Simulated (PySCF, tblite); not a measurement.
# C7H7F2Se−: geometry, infrared bands and NMR shifts

Aim: predict the infrared bands and NMR shifts of C7H7F2Se− (`[C-]#CCC1(C(F)F)C[Se]C1`).

Computed with tblite 0.8.0 and PySCF 2.14.0, with density-fitted response routines of our own, on a single molecule in the gas phase. Atoms are numbered from 0 throughout.

## 1. Starting geometry

17 atoms, charge -1, multiplicity 1; geometry from: force field or distance geometry start.

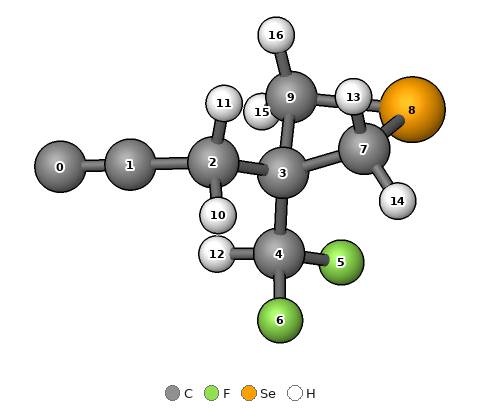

The starting geometry (carbon grey, fluorine green, selenium orange, hydrogen white), atoms numbered.

## 2. Optimising the geometry with GFN2-xTB

Job settings and geometry (Å):

```
{"job": {"kind": "relax", "xc": "GFN2-xTB", "basis": "xTB"}, "charge": -1, "multiplicity": 1}
C      3.032200    -0.622600     1.257800
C      2.180400    -0.006400     0.651400
C      1.181100     0.744500    -0.084300
C     -0.158900     0.017500    -0.124500
C     -0.120600    -1.359300    -0.749900
F     -1.323100    -2.008000    -0.778300
F      0.395900    -1.226400    -2.035000
C     -1.199400     0.969300    -0.582700
Se    -2.604800     0.122000     0.429200
C     -0.854300    -0.034900     1.235800
H      1.538400     0.865500    -1.129800
H      1.037000     1.767200     0.328000
H      0.591300    -1.983100    -0.140300
H     -0.956100     1.989300    -0.202300
H     -1.342200     0.996500    -1.671200
H     -0.724800    -1.045500     1.687200
H     -0.678900     0.826400     1.899100
```

Run with:

```sh
$ OMP_NUM_THREADS=1 python probes_run.py task.json out
```

This one command runs all jobs of the session in turn.

The program printed:

```text
step      E/eV     max force
  0    -849.73888    2.975
  1    -850.05591    1.345
  2    -850.23528    1.015
  3    -850.33004    0.557
  4    -850.37019    0.512
  5    -850.40153    0.455
  6    -850.42669    0.682
  7    -850.44038    0.941
  8    -850.45492    0.281
  9    -850.46588    0.320
 10    -850.47714    0.421
 11    -850.49629    0.364
 12    -850.51474    0.380
 13    -850.52919    0.303
 14    -850.54087    0.283
 15    -850.55141    0.235
 16    -850.55936    0.237
 17    -850.56716    0.241
 18    -850.57507    0.236
 19    -850.58244    0.237
 20    -850.58861    0.205
 21    -850.59351    0.186
 22    -850.59842    0.172
 23    -850.60385    0.184
 24    -850.60856    0.164
 25    -850.61222    0.141
 26    -850.61555    0.133
 27    -850.61882    0.181
 28    -850.62153    0.142
 29    -850.62325    0.114
 30    -850.62440    0.115
 31    -850.62571    0.125
 32    -850.62754    0.127
 33    -850.63019    0.141
 34    -850.63153    0.107
 35    -850.63270    0.082
 36    -850.63358    0.079
 37    -850.63427    0.073
 38    -850.63472    0.065
 39    -850.63512    0.052
 40    -850.63560    0.070
 41    -850.63625    0.071
 42    -850.63699    0.081
 43    -850.63766    0.069
 44    -850.63813    0.057
 45    -850.63844    0.041
 46    -850.63869    0.044
 47    -850.63895    0.051
 48    -850.63923    0.053
 49    -850.63956    0.057
 50    -850.63991    0.063
 51    -850.64029    0.059
 52    -850.64069    0.065
 53    -850.64110    0.060
 54    -850.64145    0.056
 55    -850.64174    0.054
 56    -850.64194    0.042
 57    -850.64211    0.037
 58    -850.64227    0.031
 59    -850.64240    0.033
 60    -850.64249    0.028
 61    -850.64257    0.019
 62    -850.64263    0.021
 63    -850.64269    0.020
 64    -850.64276    0.023
 65    -850.64285    0.027
 66    -850.64298    0.028
 67    -850.64310    0.026
 68    -850.64319    0.020
 69    -850.64325    0.018
 70    -850.64330    0.020
 71    -850.64335    0.014
 72    -850.64339    0.013
 73    -850.64341    0.012
 74    -850.64343    0.010
 75    -850.64345    0.011
 76    -850.64347    0.011
 77    -850.64349    0.009
```

Step by step: (not every step is listed)

| step | energy from step 0 (eV) | largest force (eV/Å) |
| --- | --- | --- |
| 0 | 0.0000 | 2.9745 |
| 1 | -0.3170 | 1.3452 |
| 2 | -0.4964 | 1.0146 |
| 3 | -0.5912 | 0.5571 |
| 4 | -0.6313 | 0.5122 |
| 5 | -0.6626 | 0.4549 |
| 6 | -0.6878 | 0.6822 |
| 7 | -0.7015 | 0.9409 |
| 8 | -0.7160 | 0.2812 |
| 14 | -0.8020 | 0.2828 |
| 20 | -0.8497 | 0.2048 |
| 26 | -0.8767 | 0.1329 |
| 32 | -0.8887 | 0.1267 |
| 38 | -0.8958 | 0.0648 |
| 44 | -0.8993 | 0.0575 |
| 50 | -0.9010 | 0.0627 |
| 56 | -0.9031 | 0.0419 |
| 62 | -0.9038 | 0.0208 |
| 68 | -0.9043 | 0.0205 |
| 72 | -0.9045 | 0.0128 |
| 73 | -0.9045 | 0.0117 |
| 74 | -0.9045 | 0.0100 |
| 75 | -0.9046 | 0.0107 |
| 76 | -0.9046 | 0.0112 |
| 77 | -0.9046 | 0.0086 |

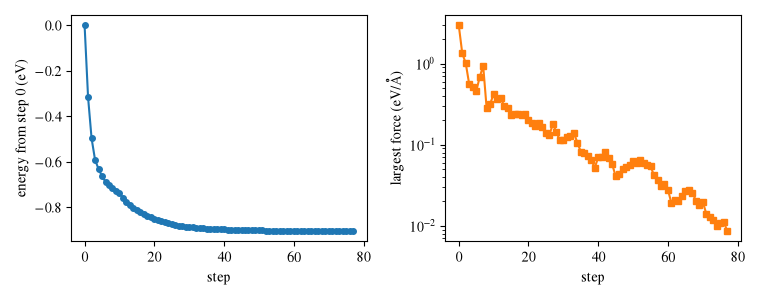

Energy and largest force along the relaxation.

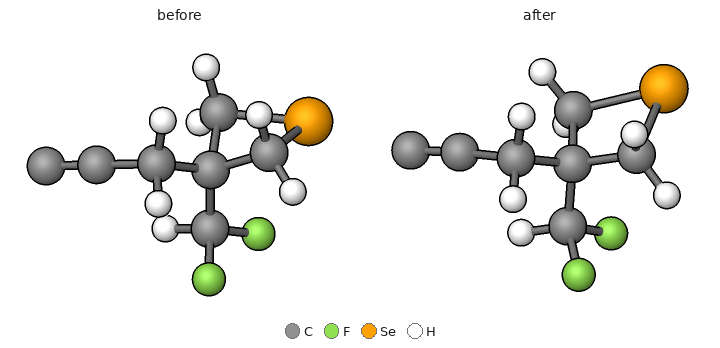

Before and after, at one scale.

Distances of close pairs at the start and the end, largest changes first:

| bond | before (Å) | after (Å) | change (Å) |
| --- | --- | --- | --- |
| Se8–C9 | 1.934 | 2.025 | +0.092 |
| C7–Se8 | 1.928 | 2.018 | +0.090 |
| C3–C7 | 1.483 | 1.529 | +0.046 |
| C1–C2 | 1.450 | 1.487 | +0.037 |
| C9–H15 | 1.114 | 1.088 | -0.027 |
| C7–H13 | 1.115 | 1.090 | -0.025 |
| C4–H12 | 1.126 | 1.101 | -0.025 |
| C4–F6 | 1.391 | 1.367 | -0.025 |

The final coordinates are the input of the step that follows.

## 3. Infrared spectrum with GFN2-xTB

Job settings and geometry (Å):

```
{"job": {"kind": "ir", "xc": "GFN2-xTB", "basis": "xTB"}, "charge": -1, "multiplicity": 1}
C      2.812550    -0.686310     1.570229
C      2.027917    -0.047142     0.883502
C      1.190100     0.766004    -0.037836
C     -0.183462     0.103425    -0.112312
C     -0.006967    -1.223216    -0.830636
F     -1.130074    -1.995565    -0.806965
F      0.253441    -1.046509    -2.160549
C     -1.311581     0.933463    -0.726012
Se    -2.555044     0.686131     0.844452
C     -0.752430    -0.120952     1.293255
H      1.635906     0.827240    -1.042706
H      1.071041     1.792033     0.342468
H      0.820983    -1.803340    -0.394654
H     -1.068061     1.990667    -0.833373
H     -1.725952     0.550057    -1.658207
H     -0.850147    -1.161181     1.595869
H     -0.235219     0.447223     2.063566
```

The program printed:

```text
mode    cm-1     km/mol
  1      35.8      2.97
  2      53.7     15.61
  3      78.9      3.74
  4     105.1     11.02
  5     194.1      3.21
  6     213.4      4.51
  7     270.1      7.11
  8     293.2      6.39
  9     327.9      7.13
 10     339.5      9.61
 11     387.3      7.64
 12     440.2     97.05
 13     468.7     27.24
 14     489.5     48.68
 15     609.5      5.80
 16     651.3     11.46
 17     731.7      0.67
 18     790.3     13.70
 19     817.8      4.65
 20     910.0     12.81
 21     912.1      7.60
 22     960.3      5.41
 23     998.5    141.90
 24    1026.8      2.98
 25    1043.3     56.69
 26    1077.3     27.23
 27    1089.4     29.54
 28    1119.8     19.14
 29    1138.7     35.73
 30    1191.9      3.78
 31    1242.5     15.52
 32    1263.3      8.44
 33    1265.7     27.18
 34    1296.2     21.76
 35    1430.2      0.46
 36    1434.7     10.55
 37    1484.2     13.80
 38    2013.6    448.84
 39    2831.9    107.72
 40    2864.1    165.16
 41    2891.0     20.81
 42    2965.0     37.67
 43    2972.1     27.21
 44    2991.7     18.51
 45    2997.8     29.69
```

Which atoms move in the most intense modes:

| cm⁻¹ | km/mol | atoms |
| --- | --- | --- |
| 440 | 97.0 | C7 34 % |
| 490 | 48.7 | F6 27 %, F5 23 %, C1 10 % |
| 998 | 141.9 | C4 62 %, F6 17 %, F5 12 % |
| 1043 | 56.7 | C4 29 %, H16 11 %, F5 11 % |
| 2014 | 448.8 | C1 56 %, C0 43 % |
| 2832 | 107.7 | H11 47 %, H10 44 % |
| 2864 | 165.2 | H10 49 %, H11 47 % |
| 2965 | 37.7 | H13 84 % |

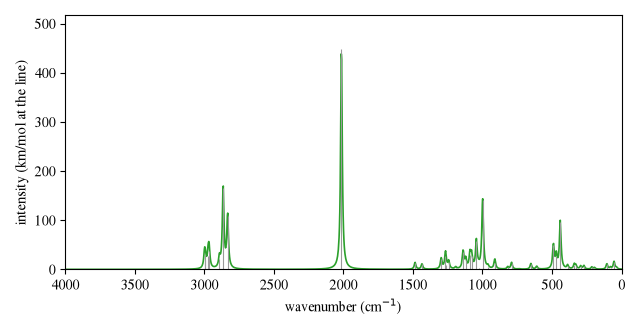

The infrared spectrum from these modes, unscaled. Lines are broadened to a width of 14 cm⁻¹ (Lorentzian).

## 4. Shielding tensors: PBE0/pcSseg-1

Settings changed since step 3:

```diff
@@ -1,2 +1,2 @@
-{"job": {"kind": "ir", "xc": "GFN2-xTB", "basis": "xTB"}, "charge": -1, "multiplicity": 1}
+{"job": {"kind": "nmr", "xc": "PBE0", "basis": "pcSseg-1"}, "charge": -1, "multiplicity": 1}
 C      2.812550    -0.686310     1.570229
```

Level: GIAO PBE0/pcSseg-1 NMR shielding, non-relativistic, gas phase.

The program printed:

```text
coarse grid: 71496 points
cycle   1  E = -2870.8270710527  dE =  3.196e-01  |g| = 1.050e+00  |ddm| = 4.078e+00
cycle   2  E = -2869.0230723840  dE =  1.804e+00  |g| = 1.967e+00  |ddm| = 5.941e+00
cycle   3  E = -2870.7487235505  dE = -1.726e+00  |g| = 9.180e-01  |ddm| = 5.925e+00
cycle   4  E = -2870.9644422803  dE = -2.157e-01  |g| = 3.063e-01  |ddm| = 8.966e-01
cycle   5  E = -2870.9813065404  dE = -1.686e-02  |g| = 2.616e-01  |ddm| = 5.914e-01
cycle   6  E = -2870.9996345068  dE = -1.833e-02  |g| = 8.500e-02  |ddm| = 3.312e-01
cycle   7  E = -2871.0014543426  dE = -1.820e-03  |g| = 1.554e-02  |ddm| = 1.468e-01
cycle   8  E = -2871.0015145752  dE = -6.023e-05  |g| = 8.111e-03  |ddm| = 2.903e-02
cycle   9  E = -2871.0015311601  dE = -1.658e-05  |g| = 1.674e-03  |ddm| = 1.135e-02
cycle  10  E = -2871.0015318947  dE = -7.346e-07  |g| = 6.815e-04  |ddm| = 3.447e-03
final grid: 152344 points
cycle  11  E = -2871.0015715421  dE = -7.025e-08  |g| = 8.063e-04  |ddm| = 3.884e-03
cycle  12  E = -2871.0015714032  dE =  1.389e-07  |g| = 1.114e-03  |ddm| = 2.664e-03
cycle  13  E = -2871.0015717052  dE = -3.020e-07  |g| = 1.088e-04  |ddm| = 1.421e-03
cycle  14  E = -2871.0015717079  dE = -2.728e-09  |g| = 2.539e-05  |ddm| = 1.449e-04
cycle  15  E = -2871.0015717081  dE = -1.282e-10  |g| = 1.265e-05  |ddm| = 5.546e-05
converged SCF energy = -2871.0015717081

GIAO shielding tensors (ppm)
atom      isotropic    diamagn.    paramagn.     s11        s22        s33       span
  0 C       -6.751     288.775    -295.526   -147.189   -115.504    242.442    389.631
  1 C      102.498     259.741    -157.243      0.686     21.904    284.903    284.216
  2 C      150.600     243.836     -93.236    132.183    147.597    172.021     39.838
  3 C      140.498     249.491    -108.993    122.675    146.381    152.438     29.763
  4 C       58.936     240.168    -181.231     38.313     63.118     75.378     37.064
  5 F      334.585     474.183    -139.598    216.294    359.218    428.243    211.949
  6 F      330.621     474.665    -144.044    229.035    358.274    404.553    175.518
  7 C      153.208     245.302     -92.094    131.297    142.485    185.843     54.547
  8 Se    1701.318    2999.991   -1298.673    966.944   1718.525   2418.485   1451.540
  9 C      152.317     244.618     -92.301    135.661    139.791    181.500     45.839
 10 H       28.894      29.033      -0.139     25.009     28.216     33.458      8.449
 11 H       28.862      28.973      -0.111     24.005     29.392     33.189      9.185
 12 H       24.204      29.491      -5.287     20.514     24.177     27.922      7.408
 13 H       28.763      30.031      -1.268     24.374     27.164     34.750     10.376
 14 H       28.450      29.667      -1.217     24.792     26.889     33.671      8.879
 15 H       28.303      30.411      -2.108     24.442     26.902     33.565      9.123
 16 H       27.353      30.232      -2.878     21.544     27.399     33.117     11.573
```

It took 1.7 min on 1 thread of Intel Xeon Platinum 8259CL at 2.50GHz, shared host; peak memory 1.1 GiB.

Shifts follow as δ = σ(reference) − σ, with reference shieldings (ppm) from runs at the same level and on the same kind of geometry: 1H TMS 31.72, 13C TMS 186.9, 19F CFCl3 170.9, 77Se Me2Se 1758. The references are single molecules in the gas phase, so shifts against H2O, NH3, PH3, H3PO4 or CFCl3 are not on the usual liquid scales and can be off by tens of ppm. Atoms listed in one row are averaged.

| atoms | environment | σ (ppm) | δ (ppm) |
| --- | --- | --- | --- |
| C0 | carbanion centre | -6.8 | 193.7 |
| C4 | sp3 CH bonded to 2 F | 58.9 | 128.0 |
| C1 | alkyne carbon | 102.5 | 84.4 |
| C3 | quaternary sp3 carbon in a ring | 140.5 | 46.4 |
| C2 | propargylic sp3 CH2 | 150.6 | 36.3 |
| C7, C9 | sp3 CH2 bonded to Se | 152.8 | 34.2 |
| H12 | hydrogen on an sp3 CH bonded to 2 F | 24.20 | 7.51 |
| H13, H16 | hydrogen on an sp3 CH2 bonded to Se | 28.06 | 3.66 |
| H14, H15 | hydrogen on an sp3 CH2 bonded to Se | 28.38 | 3.34 |
| H10, H11 | hydrogen on a propargylic sp3 CH2 | 28.88 | 2.84 |
| F5, F6 | fluorine of a CF2 group | 332.6 | -161.7 |
| Se8 | selenium bonded to 2 C, in a 4-membered ring | 1701 | 57 |

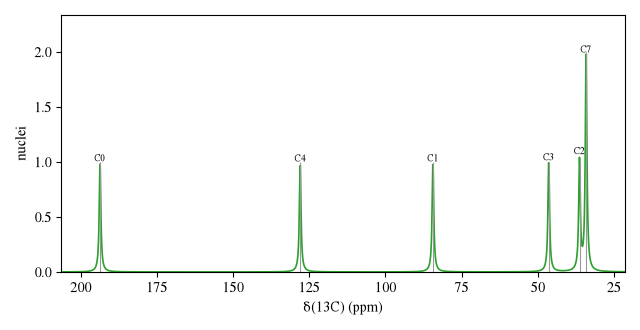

13C lines at the computed shifts, without couplings. Lines are broadened to a width of 0.64 ppm (Lorentzian).

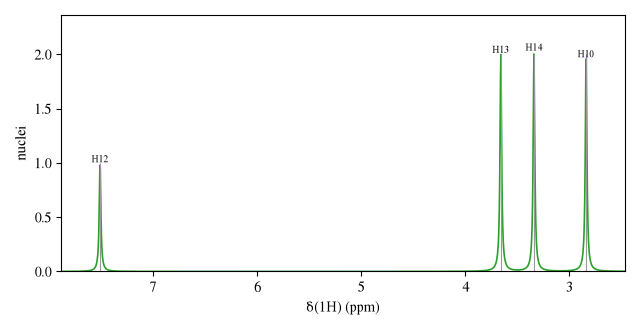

1H lines at the computed shifts, without couplings. Lines are broadened to a width of 0.02 ppm (Lorentzian).

Charges from the same density, by scheme (e):

| atoms | Mulliken | IAO | Hirshfeld | ESP fit |
| --- | --- | --- | --- | --- |
| C0 | -0.23 | -0.55 | -0.53 | -1.01 |
| C1 | -0.69 | -0.34 | -0.23 | 0.40 |
| C2 | 0.03 | -0.26 | -0.08 | -0.66 |
| C3 | -0.70 | 0.01 | -0.01 | -0.24 |
| C4 | 0.68 | 0.43 | 0.14 | 0.40 |
| F5, F6 | -0.33 | -0.32 | -0.12 | -0.25 |
| C7, C9 | -0.05 | -0.33 | -0.09 | -0.05 |
| Se8 | -0.25 | -0.03 | -0.09 | -0.28 |

IAO charges:

C0 -0.55; C1 -0.34; C2 -0.26; C3 0.01; C4 0.43; F5 -0.32; F6 -0.32; C7 -0.34; Se8 -0.03; C9 -0.32; H10 0.13; H11 0.12; H12 0.17; H13 0.14; H14 0.15; H15 0.16; H16 0.17

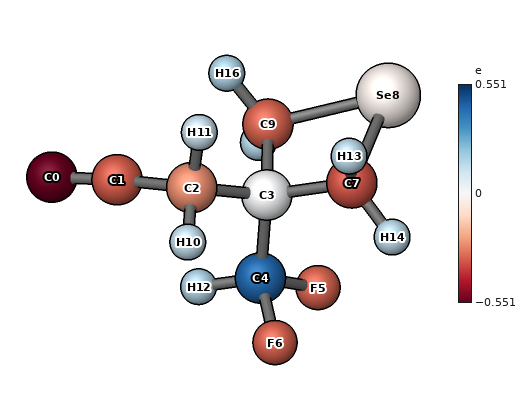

IAO charges, as colours on the atoms.

Mayer bond orders: C0–C1 3.38, C1–C2 0.95, C2–C3 1.01, C3–C4 0.94, C4–F5 0.93, C4–F6 0.91, C3–C7 0.94, C7–Se8 1.01, Se8–C9 0.97, C9–C3 0.95.

Ring of atoms C3, C7, Se8, C9: NICS(0) -3.8, NICS(1) 0.0, NICS(1)zz 6.0 ppm (means of both faces).

## 5. Outcome

| quantity | value |
| --- | --- |
| strongest single infrared mode (GFN2-xTB) | 2014 cm⁻¹, 449 km/mol |
| zero-point energy (GFN2-xTB) | 72.5 kcal/mol |
| 13C shifts against TMS (PBE0/pcSseg-1, means over atoms taken as alike) | 193.7, 128.0, 84.4, 46.4, 36.3, 34.2 ppm |
| 1H shifts against TMS (PBE0/pcSseg-1, means over atoms taken as alike) | 7.51, 3.66, 3.34, 2.84 ppm |
| 19F shifts against CFCl3 (PBE0/pcSseg-1, means over atoms taken as alike) | -161.7 ppm |
| 77Se shifts against Me2Se (PBE0/pcSseg-1) | 57 ppm |

In words: Relaxing lowered the energy by 0.905 eV in 77 steps; the close pair that moved most is Se8–C9, from 1.934 to 2.025 Å. All 45 modes are real, so the xTB geometry is a minimum. The strongest single mode, at 2014 cm⁻¹, moves mainly C1 and C0. Unscaled tight-binding wavenumbers are off by several per cent, some by more. Its intensities can rank the bands wrongly. H12 (hydrogen on an sp3 CH bonded to 2 F) lies farthest downfield among hydrogen, at 7.51 ppm; its carbon carries F, hence the downfield position. At PBE0/pcSseg-1: Shielding is most anisotropic at Se8 (span 1452 ppm, paramagnetic term -1299 ppm). Spin-orbit coupling is left out, which matters for shieldings and couplings at and beside the heavy atoms.
